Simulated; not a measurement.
# CaIr2: one candidate of a structure search, part 2 of 2

Aim: relax a trial structure of CaIr2 and see where it ends.

DFT PBE, scalar-relativistic, plane waves, PAW. Earlier steps stand in the parts before.

### 4 Coarse relaxation, continued

The end of the coarse run is made exact in the group found at a tolerance of 0.06 Å and reduced to its primitive cell.

The input, input.yaml:

```yaml
crystal:
  lattice:
    - [3.6264405694, 0.0, 0.0]
    - [0.0, 3.6264405694, 0.0]
    - [0.0, 0.0, 4.8998723306]
  atoms:
    - { symbol: Ca, position: [0.5, 0.5, 0.0] }
    - { symbol: Ir, position: [0.0, 0.5, 0.5] }
    - { symbol: Ir, position: [0.5, 0.0, 0.5] }
basis:
  ecutwfc: 420
kpoints:
  mp_grid: { grid: [6, 6, 4] }
hamiltonian:
  xc: pbe
scf:
  occupations: { method: gaussian, width: 0.1 }
  lower_state_search: "off"
output:
  forces: true
  stress: true
  eigenvalues: true
relax:
  adjacent_minimum: "off"
  f_tol: 0.04
  max_steps: 70
  cell: { stress_tol: 0.4 }
```

Command:

```console
$ dft run input.yaml --threads 1 --pin off --max-ram 2560MiB --backend cpu --events-out ev --progress --plain --runs-dir out
```

What it wrote, shortened:

```text
[...]
relax step   4: F+E_penalty+E_count = -25687.16397065 eV  Δ(F+E_penalty+E_count) = -8.440e-5 eV  max|allowed force component| = 3.366e-29 eV/Å  Δτ_max = 0.0000 Å  P = -0.009 GPa  Ω = 64.814 Å³  stress off target by 1.30e-2 GPa  SCF on the basis re-selected at this cell (its energy is not [...]
SCF converged after 4 iterations
Free energy (F): -25687.163971 eV
[...]
E sigma→0 (E₀):  -25687.150516 eV
Entropy (-TS):   -0.026910 eV (-8.970 meV/atom)
Fermi energy:    13.713361 eV
[...]
--- Forces (eV/Å), atoms counted from 1 ---
  atom   1  Ca     0.00000000     0.00000000    -0.00000000
  atom   2  Ir     0.00000000    -0.00000000     0.00000000
  atom   3  Ir     0.00000000     0.00000000    -0.00000000
[...]
--- Stress (GPa, compression-positive) ---
       -0.013026      -0.000000      -0.000000
       -0.000000      -0.013026      -0.000000
       -0.000000      -0.000000      -0.000417
  P = ⅓ Tr σ = -0.0088 GPa (-0.088 kbar)
--- Band table (eV; the first three rows and the last of 30) ---
[... band rows left out ...]
[...]
--- Relaxed structure (3 steps of the walk, 3 accepted, 1 SCFs on fresh bases) ---
  F+E_penalty+E_count = -25687.16397065 eV   max|allowed force component| = 3.366e-29 eV/Å   (the final SCF, on the basis selected at the relaxed cell)
  cell:  # Å, volume = 64.8142 Å³
    - [3.6313135146816338, -4.355243364174139e-35, 0.0]
    - [-4.355243364174139e-35, 3.6313135146816338, 0.0]
    - [0.0, 0.0, 4.91521594165762]
  atoms:
    - { symbol: Ca, position: [0.49999999999999994, 0.49999999999999994, 0.0] }
    - { symbol: Ir, position: [-3.595853955295735e-36, 0.49999999999999994, 0.5] }
    - { symbol: Ir, position: [0.49999999999999994, 8.643879700230134e-37, 0.5] }
```

Wall time 9.4 s (1 thread of Arm Neoverse V2, shared host); peak memory 0.34 GiB.

### 5 Spin check on a coarse mesh

The input, input.yaml:

```yaml
crystal:
  lattice:
    - [3.6313135147, 0.0, 0.0]
    - [0.0, 3.6313135147, 0.0]
    - [0.0, 0.0, 4.9152159417]
  atoms:
    - { symbol: Ca, position: [0.5, 0.5, 0.0] }
    - { symbol: Ir, position: [0.0, 0.5, 0.5], spin: 1.0 }
    - { symbol: Ir, position: [0.5, 0.0, 0.5], spin: 1.0 }
basis:
  ecutwfc: 420
kpoints:
  mp_grid: { grid: [6, 6, 4] }
hamiltonian:
  xc: pbe
scf:
  occupations: { method: gaussian, width: 0.1 }
  lower_state_search: "off"
output:
  forces: true
  stress: true
  eigenvalues: true
  populations: true
magnetization:
  spin_polarized: true
```

Command:

```console
$ dft run input.yaml --threads 1 --pin off --max-ram 2560MiB --backend cpu --events-out ev --progress --plain --runs-dir out
```

What it wrote, shortened:

```text
[...]
SCF converged after 18 iterations
Magnetization: 0.2891 μB (22.1446 up, 21.8554 down)
Absolute magnetization: 0.2979 μB (∫|ρ↑−ρ↓|, with the PAW one-centre terms)
Spin contamination: 0.0036 ħ² per cell (⟨S²⟩ above its minimum at these occupations)
Per-site moments (μB) at R_I (Å): [(-0.0014233546987512007, 1.2604184652575416), (0.12917293499565505, 1.0591871444792242), (0.12917293499565533, 1.0591871444792242)]
Free energy (F): -25687.165440 eV
[...]
E sigma→0 (E₀):  -25687.153541 eV
Entropy (-TS):   -0.023797 eV (-7.932 meV/atom)
Fermi energy:    13.724327 eV
[...]
--- Forces (eV/Å), atoms counted from 1 ---
  atom   1  Ca     0.00000000     0.00000000     0.00000000
  atom   2  Ir     0.00000000    -0.00000000     0.00000000
  atom   3  Ir     0.00000000     0.00000000     0.00000000
[...]
--- Stress (GPa, compression-positive) ---
        0.008095       0.000000       0.000000
        0.000000       0.008095       0.000000
        0.000000       0.000000       0.029043
  P = ⅓ Tr σ = 0.0151 GPa (0.151 kbar)
--- Band table (eV; the first three rows and the last of 60) ---
[...]
--- Löwdin populations: 3 sites ---
  site symbol       q [e]    m [muB]
     0     Ca      8.6815    -0.0006
     1     Ir     17.3377     0.1461
     2     Ir     17.3377     0.1461
  spilling = 0.014615 (of n_electrons = 44.000000)
```

Wall time 10 s (1 thread of Arm Neoverse V2, shared host); peak memory 0.36 GiB.

Site by site:

```csv
atom,moment in the atom's sphere (μB),Löwdin electrons
Ca1,0.00,8.68
Ir2,0.13,17.34
Ir3,0.13,17.34
```

The Löwdin counts miss 0.64 of the 44 electrons, which the atomic orbitals do not span, so they are no charges.

The same cell is solved with trial moments on Ir. The largest site moment that stays is 0.13 μB and the cell's total 0.29 μB. The workflow keeps spin only above 0.25 μB on a site, so the next run goes without spin.

### 6 Full relaxation

The end of the coarse run is made exact in the group found at a tolerance of 0.06 Å and reduced to its primitive cell.

The input, input.yaml:

```yaml
crystal:
  lattice:
    - [3.6313135147, 0.0, 0.0]
    - [0.0, 3.6313135147, 0.0]
    - [0.0, 0.0, 4.9152159417]
  atoms:
    - { symbol: Ca, position: [0.5, 0.5, 0.0] }
    - { symbol: Ir, position: [0.0, 0.5, 0.5] }
    - { symbol: Ir, position: [0.5, 0.0, 0.5] }
basis:
  ecutwfc: 420
kpoints:
  mp_grid: { grid: [12, 12, 10] }
hamiltonian:
  xc: pbe
scf:
  occupations: { method: gaussian, width: 0.1 }
output:
  forces: true
  stress: true
  eigenvalues: true
  write_density: true
  write_potential: true
  elf: true
  volumetric_format: npy
relax:
  adjacent_minimum: "off"
  f_tol: 0.01
  max_steps: 80
  cell: { stress_tol: 0.05 }
```

Command:

```console
$ dft run input.yaml --threads 1 --pin off --max-ram 2560MiB --backend cpu --events-out ev --progress --plain --runs-dir out
```

What it wrote, shortened:

```text
Warning: RAYON_NUM_THREADS=1 ignored (pool sized by the plan → 1); use --threads N
[...]
[... 4 set-up lines as earlier in the session ...]
[...]
Crystal: 3 atoms, lattice volume = 64.814 Å³
Basis set: ecut = 420 eV, 1265 PW (Γ), exchange–correlation on 50×50×72 points (8 copies of the dense FFT grid, shifted against one another)
Bands: 27, of which v1, the nominal top of the filled ones, is band 22 counted from 1 (21 counted from 0)
[... 2 set-up lines as earlier in the session ...]
k-points: 168 of 1440
[...]
SCF iter   1: F=—  HF=-25687.235640 eV  |F-HF|=—  |Δ(HF+E_count)|=         —  Δρ=9.21e-3  dr2=2.35e-2  ethr=1.77e-3  ⟨swp⟩=7.0  Hψ=20741  notcnv=0
[...]
  atom   1  Ca     0.00000000    -0.00000000     0.00000000
  atom   2  Ir     0.00000000    -0.00000000     0.00000000
  atom   3  Ir     0.00000000     0.00000000     0.00000000
[...]
--- Stress (GPa, compression-positive) ---
       -0.029410       0.000000       0.000000
        0.000000      -0.029410       0.000000
        0.000000       0.000000       0.001363
  P = ⅓ Tr σ = -0.0192 GPa (-0.192 kbar)
--- Band table (eV; the first three rows and the last of 168) ---
[... band rows left out ...]
[...]
--- Relaxed structure (3 steps of the walk, 2 accepted, 1 SCFs on fresh bases) ---
  F+E_penalty+E_count = -25687.23274694 eV   max|allowed force component| = 1.157e-29 eV/Å   (the final SCF, on the basis selected at the relaxed cell)
  cell:  # Å, volume = 64.6518 Å³
    - [3.626504569221301, 4.3526546320184017e-35, 0.0]
    - [4.3526546320184017e-35, 3.626504569221301, 0.0]
    - [0.0, 0.0, 4.915912036567525]
  atoms:
    - { symbol: Ca, position: [0.5, 0.5, 0.0] }
    - { symbol: Ir, position: [1.5106490479631194e-38, 0.5, 0.5] }
    - { symbol: Ir, position: [0.5, -8.632280274075732e-39, 0.5] }
```

It took 54 s on 1 thread of Arm Neoverse V2, shared host; peak memory 0.5 GiB.

Step by step:

| step | energy from step 1 (eV/cell) | largest force component (eV/Å) | pressure (GPa) | volume (Å³) |
| --- | --- | --- | --- | --- |
| 1 | 0.0000 | 0.0000 | -0.39 | 64.81 |
| 2 | -0.0001 | 0.0000 | 0.42 | 64.46 |
| 3 | -0.0004 | 0.0000 | -0.02 | 64.65 |
| 4 | -0.0003 | 0.0000 | -0.02 | 64.65 |

Step 1 is the start. Step 4 repeats the geometry before it on a plane-wave basis chosen anew for that cell, so its energy need not be comparable with the rows above. Step 2 was tried and not accepted.

|  | before | after | change |
| --- | --- | --- | --- |
| a (Å) | 3.631 | 3.627 | -0.1 % |
| b (Å) | 3.631 | 3.627 | -0.1 % |
| c (Å) | 4.915 | 4.916 | 0.0 % |
| volume (Å³/atom) | 21.60 | 21.55 | -0.3 % |
| shortest distance (Å) | 2.568 | 2.564 | -0.1 % |
| space group (0.01 Å) | P4/mmm | P4/mmm | same |

The run keeps the 16 symmetry operations of the start, so it could not have lowered the symmetry.

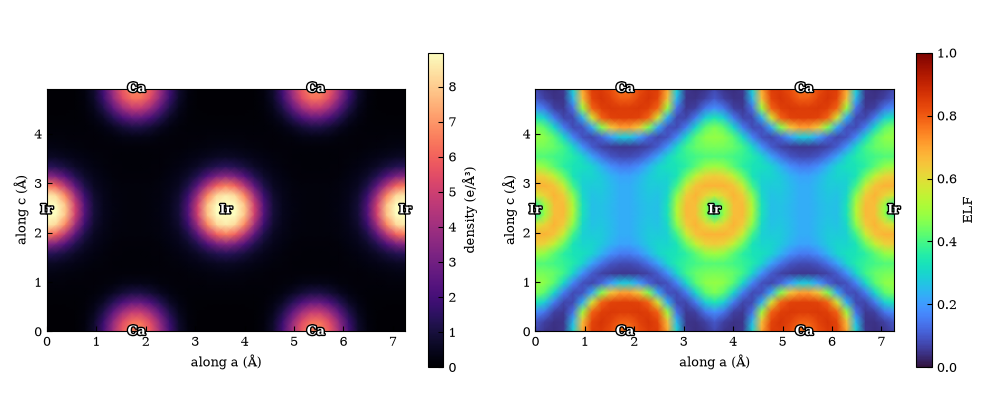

Density (left) and ELF (right) in a lattice plane of the grid's cell (edges 3.63 and 4.92 Å, at 0.500 of the third edge), which holds Ca and Ir. Only atoms in the plane are labelled. Both are smooth fields of the valence electrons: close to the nuclei they are not physical.

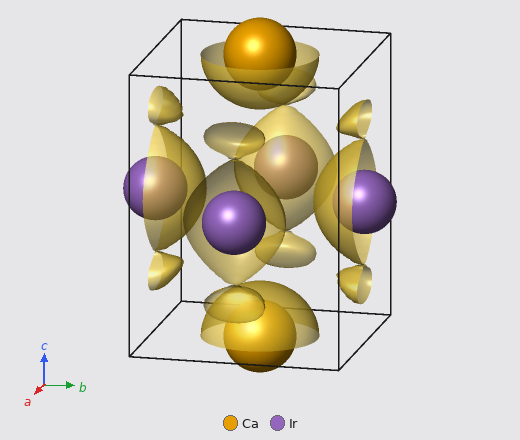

Surface of ELF = 0.42, drawn in one cell.

The highest ELF values outside the cores: 0.48 beside Ir, off the lines to its neighbours, 1.5 Å from Ir.

### 7 Summary of results

This closing draws on all 2 parts. Changes of volume or cell count from the first structure of part 1.

| quantity | value |
| --- | --- |
| symmetry at the end (tolerance 0.05 Å) | space group P4/mmm (No. 123) |
| conventional cell | a = 3.627 Å, b = 3.627 Å, c = 4.916 Å, α = 90.00°, β = 90.00°, γ = 90.00° |
| volume | 21.55 Å³/atom |
| energy over the elements | +0.09 eV/atom |
| gap on the mesh | none (metal) |

What this shows: The space group P4/mmm (No. 123) is kept, and the volume per atom grows by 3.6 % from the first guess. The formation energy is positive, so the separate elements lie lower. No finished test with a distortion of lower symmetry is shown, so the end may be a saddle point. The runs treat Ir without spin-orbit coupling. Other magnetic orders were not searched.
